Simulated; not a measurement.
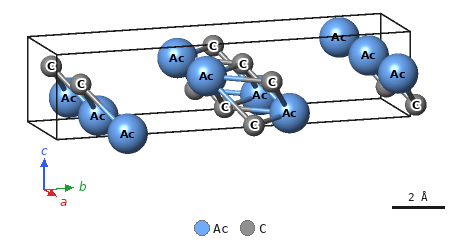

Crystalline AcC (built on the CrB type) (coarse preliminary run), before the relaxation. The picture is a ball-and-stick view of the conventional cell (2 times the calculation's cell), repeated 2 × 1 × 1 with one cell outlined, seen slightly off an axis. Lengths and directions refer to the drawn axes.

Case: volume 21.852 Å^3/atom.

The calculation used DFT PBEsol, scalar-relativistic, plane waves, PAW.

The input:
```yaml
crystal:
  lattice:
    - [1.8236136899, -7.1695505425, 0.0]
    - [1.8236136899, 7.1695505425, 0.0]
    - [0.0, 0.0, 3.3427225033]
  atoms:
    - { symbol: Ac, position: [0.8827853773, 0.1172146227, 0.25] }
    - { symbol: Ac, position: [0.1172146227, 0.8827853773, 0.75] }
    - { symbol: C, position: [0.525357703, 0.474642297, 0.25] }
    - { symbol: C, position: [0.474642297, 0.525357703, 0.75] }
basis:
  ecutwfc: 600
  ecutrho_ratio: 5
kpoints:
  mp_grid: { grid: [6, 6, 6] }
hamiltonian:
  xc: pbesol
scf:
  occupations: { method: gaussian, width: 0.05 }
output:
  forces: true
  stress: true
  eigenvalues: true
relax:
  f_tol: 0.04
  max_steps: 40
  cell: { stress_tol: 0.4, fix: [volume] }
```

Predict the outcome.

Over 3 accepted moves (5 points after the start) the energy falls by 10.2 meV per atom. The largest force component goes from 0.63 to 0.0024 eV/Å. Pressure: −2.04 GPa at the start and 0.13 GPa at the end. The line search rejected the trial step at point 1 of the run. At 1 point the geometry stayed and the basis and grid were re-selected for the new cell (energy shift of less than 0.05 meV per atom at most each time). The largest moves relative to the cell, 0.061 Å, are those of Ac1 and Ac2. Ac2 goes along +b. By element the largest moves are Ac 0.061 Å, C 0.011 Å. The drawn cell changes at constant volume: a 3.647 → 3.609 Å (−1.0 %), b 14.339 → 14.585 Å (+1.7 %), c 3.343 → 3.321 Å (−0.7 %). Near-neighbour distances that change, for instance: Ac1–C3 2.740 → 2.699 Å, Ac1–C4 2.802 → 2.770 Å, Ac1–Ac1 3.343 → 3.321 Å. The space group stays Cmcm (No. 63).

Final geometry:

```
Ac C
1.0
     1.80457   -7.29268    0.00000
     1.80457    7.29268    0.00000
     0.00000    0.00000    3.32097
Ac C
2 2
Direct
  0.88700 0.11300 0.25000
  0.11300 0.88700 0.75000
  0.52462 0.47538 0.25000
  0.47538 0.52462 0.75000
```

The end point in the same view:

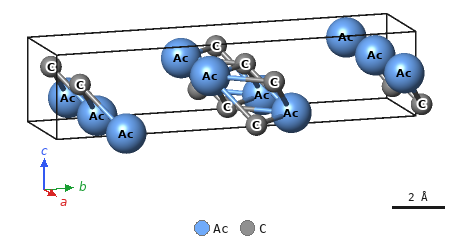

Cost: a run of the PBEsol fixed-volume relaxation behind this (4 atoms in its input) took 18 s of wall time on 4 threads of Arm Neoverse V2, with a peak memory of 0.7 GiB. Launch command: `dft run input.yaml --threads 4 --pin off --max-ram 4096MiB --backend cpu --events-out ev --progress --plain --runs-dir out`. The host was shared, so the time is rough. The program was a development build.
